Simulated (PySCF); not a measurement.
# C4H9BO: electronic excitations and core binding energies

Aim: predict the electronic excitations and core binding energies of C4H9BO (`BOCC(=C)C`).

Programs: PySCF 2.14.0, with density-fitted response routines of our own. Each step states its level of theory. These are calculated values for one molecule in the gas phase, unless marked as measured. Atoms count from 0, in the outputs and in this text.

**1. The molecule as given**

15 atoms, charge 0, multiplicity 1; geometry from: GFN2-xTB.

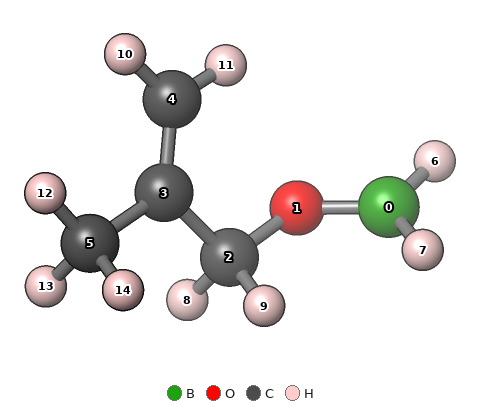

The starting geometry (boron green, oxygen red, carbon dark grey, hydrogen pink), atoms numbered.

**2. TDDFT and polarisability: PBE0/def2-SVPD**

What the job is given:

```
{"job": {"kind": "uv", "xc": "PBE0", "basis": "def2-SVPD", "nstates": 8, "ntriplets": 3}, "charge": 0, "multiplicity": 1}
B      2.609329     0.309281     0.217764
O      1.624947     0.399546    -0.657367
C      0.545669    -0.495163    -0.744423
C     -0.768762     0.127616    -0.334908
C     -0.863028     1.378672     0.080698
C     -1.942140    -0.798851    -0.439860
H      3.421310     1.151680     0.153304
H      2.679420    -0.568173     1.007870
H      0.474198    -0.821711    -1.791360
H      0.729374    -1.384671    -0.122847
H     -1.806080     1.808149     0.371860
H      0.000673     2.017800     0.137830
H     -2.855159    -0.296315    -0.134551
H     -2.060599    -1.147332    -1.465274
H     -1.793567    -1.672538     0.193697
```

With the program's defaults for keys left out, this is: TDDFT PBE0/def2-SVPD, vertical, gas phase, core orbitals frozen in the response.

The log of the run:

```text
coarse grid: 12096 points
cycle   1  E = -257.3108112652  dE =  5.704e-01  |g| = 5.700e-01  |ddm| = 6.291e+00
cycle   2  E = -257.2289902956  dE =  8.182e-02  |g| = 8.701e-01  |ddm| = 2.122e+00
cycle   3  E = -257.3792322862  dE = -1.502e-01  |g| = 1.070e-01  |ddm| = 1.214e+00
cycle   4  E = -257.3815405757  dE = -2.308e-03  |g| = 3.102e-02  |ddm| = 2.080e-01
cycle   5  E = -257.3817799443  dE = -2.394e-04  |g| = 5.550e-03  |ddm| = 6.630e-02
cycle   6  E = -257.3817876960  dE = -7.752e-06  |g| = 1.412e-03  |ddm| = 1.478e-02
final grid: 115600 points
cycle   7  E = -257.4277002020  dE = -3.703e-05  |g| = 9.565e-03  |ddm| = 1.384e-01
cycle   8  E = -257.4276792508  dE =  2.095e-05  |g| = 1.422e-02  |ddm| = 3.649e-02
cycle   9  E = -257.4277199099  dE = -4.066e-05  |g| = 1.590e-03  |ddm| = 1.960e-02
cycle  10  E = -257.4277205253  dE = -6.154e-07  |g| = 1.830e-04  |ddm| = 2.860e-03
cycle  11  E = -257.4277205326  dE = -7.246e-09  |g| = 8.769e-05  |ddm| = 5.243e-04
cycle  12  E = -257.4277205342  dE = -1.618e-09  |g| = 3.864e-05  |ddm| = 1.916e-04
cycle  13  E = -257.4277205346  dE = -3.825e-10  |g| = 7.560e-06  |ddm| = 7.909e-05
converged SCF energy = -257.4277205346

Static polarisability (au): isotropic 67.501, principal 53.638 70.686 78.180

Singlet excitations
state   eV       nm        f      main configurations
  1   6.1111    202.9   0.01304   H->L 0.99
  2   6.3200    196.2   0.00027   H-1->L 0.98
  3   6.8812    180.2   0.00111   H->L+2 0.97
  4   7.3414    168.9   0.34720   H->L+1 0.92
  5   7.6917    161.2   0.00971   H->L+3 0.89, H->L+5 0.09
  6   7.7873    159.2   0.00286   H-1->L+1 0.96
  7   7.9352    156.2   0.02172   H->L+4 0.92
  8   8.0016    154.9   0.15121   H-2->L 0.88

Triplet excitations (Tamm-Dancoff, eV): 4.4590 5.6815 6.0676
```

Wall time 24 s (1 thread, shared host).

The orbitals next to the gap, with their largest atomic shares:

```csv
orbital,eV,atoms
HOMO−3,-10.19,"O1 22 %, C2 15 %, B0 10 %"
HOMO−2,-9.33,"O1 33 %, C2 18 %, C3 16 %"
HOMO−1,-8.54,"O1 32 %, B0 28 %, H7 16 %"
HOMO,-7.42,"C4 38 %, C3 34 %, C5 6 %"
LUMO,-0.32,"B0 46 %, O1 25 %, H7 12 %"
LUMO+1,0.30,"C4 31 %, C3 30 %, H10 7 %"
LUMO+2,0.59,"B0 19 %, C5 17 %, C2 9 %"
```

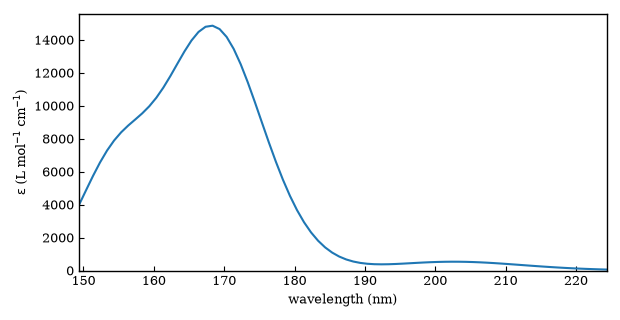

Absorption spectrum: each of the 8 states is a Gaussian band of 0.4 eV half-width at 1/e. Beyond the last state computed it falls off for lack of states.

Further results of this job:

```csv
property,computed
dipole moment (D),1.99
polarisability (Å³),10.00
HOMO–LUMO gap (eV),7.10
−ε(HOMO) (eV),7.42
```

**3. Core-electron binding energies: SCAN, X2C**

Same as in step 2 but for these lines:

```diff
@@ -1,2 +1,2 @@
-{"job": {"kind": "uv", "xc": "PBE0", "basis": "def2-SVPD", "nstates": 8, "ntriplets": 3}, "charge": 0, "multiplicity": 1}
+{"job": {"kind": "xps"}, "charge": 0, "multiplicity": 1}
 B      2.609329     0.309281     0.217764
```

With the program's defaults for keys left out, this is: delta-SCF UKS SCAN, pcX-2 on the ionised atom, pcseg-1 elsewhere, spin-free X2C.

The log of the run:

```text
ground state, core basis on atom 0 (B), 160 functions
  cycle   1  E = -257.76949028  |g| = 6.35e-01
  cycle   2  E = -257.61121788  |g| = 1.08e+00
  cycle   3  E = -257.85340671  |g| = 2.10e-01
  cycle   4  E = -257.86298289  |g| = 3.37e-02
  cycle   5  E = -257.86327259  |g| = 1.20e-02
  cycle   6  E = -257.86330947  |g| = 3.27e-03
  cycle   7  E = -257.86331105  |g| = 2.05e-03
  cycle   8  E = -257.86331241  |g| = 7.84e-04
  cycle   9  E = -257.86331117  |g| = 1.43e-04
  E(ground) = -257.87693537 Eh
hole in B 1s of atom 0
  cycle   1  E = -250.25300529  |g| = 1.16e+00
  cycle   2  E = -248.60504527  |g| = 1.78e+00
  cycle   3  E = -250.42288166  |g| = 6.20e-01
  cycle   4  E = -250.61368286  |g| = 2.49e-01
  cycle   5  E = -250.62726175  |g| = 2.35e-01
  cycle   6  E = -250.62673833  |g| = 1.80e-01
  cycle   7  E = -250.64895340  |g| = 4.21e-02
  cycle   8  E = -250.64235986  |g| = 1.05e-01
  cycle   9  E = -250.65061049  |g| = 2.87e-02
  cycle  10  E = -250.65074829  |g| = 2.59e-02
  cycle  11  E = -250.65129924  |g| = 7.04e-03
  cycle  12  E = -250.65132979  |g| = 5.52e-03
  cycle  13  E = -250.65135440  |g| = 2.88e-03
  cycle  14  E = -250.65136281  |g| = 1.29e-03
  cycle  15  E = -250.65136476  |g| = 8.43e-04
  cycle  16  E = -250.65136602  |g| = 3.22e-04
  E(ion) = -250.66409514 Eh   <S^2> = 0.9631   hole on atom = 1.000   binding energy = 196.271 eV
ground state, core basis on atom 1 (O), 160 functions
  cycle   1  E = -257.89717548  |g| = 1.07e-01
  cycle   2  E = -257.89519776  |g| = 1.20e-01
  cycle   3  E = -257.89725956  |g| = 5.37e-02
  cycle   4  E = -257.89776154  |g| = 2.81e-03
  cycle   5  E = -257.89776083  |g| = 8.32e-04
  cycle   6  E = -257.89776392  |g| = 3.27e-04
  E(ground) = -257.90818719 Eh
hole in O 1s of atom 1
  cycle   1  E = -237.26802620  |g| = 2.23e+00
  cycle   2  E = -236.72115019  |g| = 2.25e+00
  cycle   3  E = -238.02462304  |g| = 4.38e-01
  cycle   4  E = -238.07067672  |g| = 1.90e-01
  cycle   5  E = -238.08728963  |g| = 6.86e-02
  cycle   6  E = -238.08896168  |g| = 3.61e-02
  cycle   7  E = -238.08965870  |g| = 5.75e-03
  cycle   8  E = -238.08967413  |g| = 1.36e-03
  cycle   9  E = -238.08967614  |g| = 5.89e-04
  cycle  10  E = -238.08967655  |g| = 2.12e-04
  E(ion) = -238.09979957 Eh   <S^2> = 0.7620   hole on atom = 1.000   binding energy = 539.014 eV
ground state, core basis on atom 2 (C), 160 functions
  cycle   1  E = -257.86913729  |g| = 9.92e-02
  cycle   2  E = -257.86533258  |g| = 1.64e-01
  cycle   3  E = -257.87029925  |g| = 1.91e-02
  cycle   4  E = -257.87036582  |g| = 4.80e-03
  cycle   5  E = -257.87036927  |g| = 1.72e-03
  cycle   6  E = -257.87037097  |g| = 3.44e-04
  E(ground) = -257.88290368 Eh
hole in C 1s of atom 2
  cycle   1  E = -246.55986198  |g| = 1.51e+00
  cycle   2  E = -244.78703216  |g| = 2.40e+00
  cycle   3  E = -246.97557026  |g| = 5.46e-01
  cycle   4  E = -247.04130874  |g| = 4.19e-01
  cycle   5  E = -247.11734564  |g| = 1.03e-01
  cycle   6  E = -247.12132447  |g| = 4.07e-02
  cycle   7  E = -247.12201072  |g| = 1.80e-02
  cycle   8  E = -247.12216819  |g| = 5.40e-03
  cycle   9  E = -247.12219576  |g| = 2.24e-03
  cycle  10  E = -247.12220628  |g| = 1.55e-03
  cycle  11  E = -247.12221303  |g| = 1.04e-03
  cycle  12  E = -247.12221654  |g| = 8.24e-04
  cycle  13  E = -247.12222107  |g| = 6.25e-04
  cycle  14  E = -247.12222680  |g| = 2.76e-04
  E(ion) = -247.13403519 Eh   <S^2> = 0.7772   hole on atom = 1.000   binding energy = 292.492 eV
ground state, core basis on atom 3 (C), 160 functions
  cycle   1  E = -257.87021580  |g| = 5.93e-02
  cycle   2  E = -257.87011118  |g| = 2.98e-02
  cycle   3  E = -257.87005415  |g| = 3.31e-02
  cycle   4  E = -257.87030755  |g| = 7.16e-03
  cycle   5  E = -257.87032068  |g| = 7.86e-04
  cycle   6  E = -257.87032090  |g| = 3.82e-04
  E(ground) = -257.88380387 Eh
hole in C 1s of atom 3
  cycle   1  E = -246.60804311  |g| = 1.52e+00
  cycle   2  E = -244.05043653  |g| = 2.36e+00
  cycle   3  E = -246.94130621  |g| = 6.13e-01
  cycle   4  E = -247.10969009  |g| = 4.02e-01
  cycle   5  E = -247.17156475  |g| = 1.75e-01
  cycle   6  E = -247.18641463  |g| = 4.30e-02
  cycle   7  E = -247.18736406  |g| = 1.60e-02
  cycle   8  E = -247.18752020  |g| = 9.84e-03
  cycle   9  E = -247.18761097  |g| = 5.51e-03
  cycle  10  E = -247.18767798  |g| = 4.07e-03
  cycle  11  E = -247.18772609  |g| = 2.85e-03
  cycle  12  E = -247.18775348  |g| = 1.55e-03
  cycle  13  E = -247.18776077  |g| = 7.75e-04
  cycle  14  E = -247.18776083  |g| = 3.74e-04
  E(ion) = -247.20008572 Eh   <S^2> = 0.8297   hole on atom = 1.000   binding energy = 290.719 eV
ground state, core basis on atom 4 (C), 160 functions
  cycle   1  E = -257.86888479  |g| = 6.09e-02
  cycle   2  E = -257.86829750  |g| = 5.47e-02
  cycle   3  E = -257.86866919  |g| = 3.91e-02
  cycle   4  E = -257.86906992  |g| = 5.48e-03
  cycle   5  E = -257.86907834  |g| = 5.87e-04
  cycle   6  E = -257.86907954  |g| = 3.43e-04
  E(ground) = -257.88243863 Eh
hole in C 1s of atom 4
  cycle   1  E = -246.63878057  |g| = 1.51e+00
  cycle   2  E = -245.37278862  |g| = 1.97e+00
  cycle   3  E = -247.07677022  |g| = 5.03e-01
  cycle   4  E = -247.15671473  |g| = 3.63e-01
  cycle   5  E = -247.21138383  |g| = 1.18e-01
  cycle   6  E = -247.21711285  |g| = 3.06e-02
  cycle   7  E = -247.21745659  |g| = 1.52e-02
  cycle   8  E = -247.21756731  |g| = 5.85e-03
  cycle   9  E = -247.21759800  |g| = 2.74e-03
  cycle  10  E = -247.21760803  |g| = 1.56e-03
  cycle  11  E = -247.21761078  |g| = 5.48e-04
  cycle  12  E = -247.21761091  |g| = 1.58e-04
  E(ion) = -247.23028888 Eh   <S^2> = 0.7800   hole on atom = 1.000   binding energy = 289.860 eV
ground state, core basis on atom 5 (C), 160 functions
  cycle   1  E = -257.86715357  |g| = 5.87e-02
  cycle   2  E = -257.86689856  |g| = 3.72e-02
  cycle   3  E = -257.86687942  |g| = 3.80e-02
  cycle   4  E = -257.86726714  |g| = 7.39e-03
  cycle   5  E = -257.86728036  |g| = 4.81e-04
  E(ground) = -257.88019786 Eh
hole in C 1s of atom 5
  cycle   1  E = -246.61927940  |g| = 1.50e+00
  cycle   2  E = -246.02037067  |g| = 1.76e+00
  cycle   3  E = -247.09011765  |g| = 4.25e-01
  cycle   4  E = -247.10975173  |g| = 3.52e-01
  cycle   5  E = -247.17483224  |g| = 5.17e-02
  cycle   6  E = -247.17575858  |g| = 2.04e-02
  cycle   7  E = -247.17597139  |g| = 5.93e-03
  cycle   8  E = -247.17599666  |g| = 2.02e-03
  cycle   9  E = -247.17600225  |g| = 1.48e-03
  cycle  10  E = -247.17600711  |g| = 1.23e-03
  cycle  11  E = -247.17601101  |g| = 9.04e-04
  cycle  12  E = -247.17601446  |g| = 7.34e-04
  cycle  13  E = -247.17601874  |g| = 5.34e-04
  cycle  14  E = -247.17602301  |g| = 2.44e-04
  E(ion) = -247.18791569 Eh   <S^2> = 0.7694   hole on atom = 1.000   binding energy = 290.952 eV
```

Wall time 66 s (1 thread, shared host).

Binding energies by hole, beside the orbital energy of the ground state; the difference holds orbital relaxation and, for a density functional, its self-interaction error:

```csv
hole,stands for,environment,ΔSCF (eV),−ε (eV),⟨S²⟩
B1s on B0,B0,"boron bonded to O, 2 H",196.27 (doubtful),180.2,0.963
O1s on O1,O1,"oxygen bonded to C, B",539.01,517.3,0.762
C1s on C2,C2,allylic sp3 CH2 bonded to O,292.49,275.4,0.777
C1s on C3,C3,fully substituted alkene carbon,290.72,274.1,0.830
C1s on C4,C4,terminal =CH2 carbon,289.86,273.2,0.780
C1s on C5,C5,allylic methyl carbon,290.95,273.7,0.769
```

Doubtful: the ion did not converge, its hole moved, or its ⟨S²⟩ is well above 0.75.

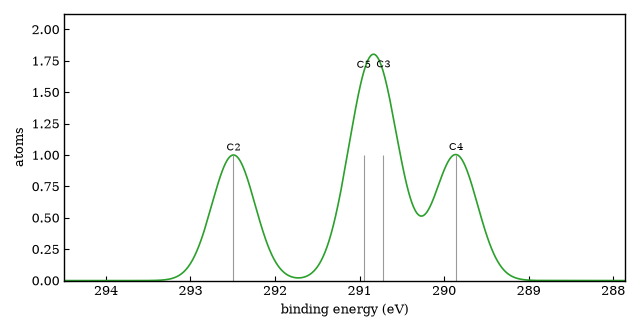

The C1s photoelectron lines, weighted by the number of atoms. Lines are broadened to a width of 0.60 eV (Gaussian).

**4. What came out**

| quantity | value |
| --- | --- |
| lowest singlet (PBE0/def2-SVPD) | 6.11 eV (203 nm), f = 0.013 |
| brightest single state of those computed | state 4, 7.34 eV, f = 0.347 |
| lowest triplet | 4.46 eV |
| C1s binding energies, SCAN/pcX-2 | C2 292.49, C5 290.95, C3 290.72, C4 289.86 eV |
| O1s binding energies, SCAN/pcX-2 | O1 539.01 eV |

**Reading.** The first singlet state (HOMO→LUMO 0.99) lies at 6.11 eV and is weak; of the 8 states computed, the strongest absorption comes from state 4 at 7.34 eV. The lowest triplet lies 1.65 eV below the lowest singlet (triplets in Tamm-Dancoff, singlets in full TDDFT). The C1s levels kept as sound span 2.63 eV, from C4 (terminal =CH2 carbon) up to C2 (allylic sp3 CH2 bonded to O).
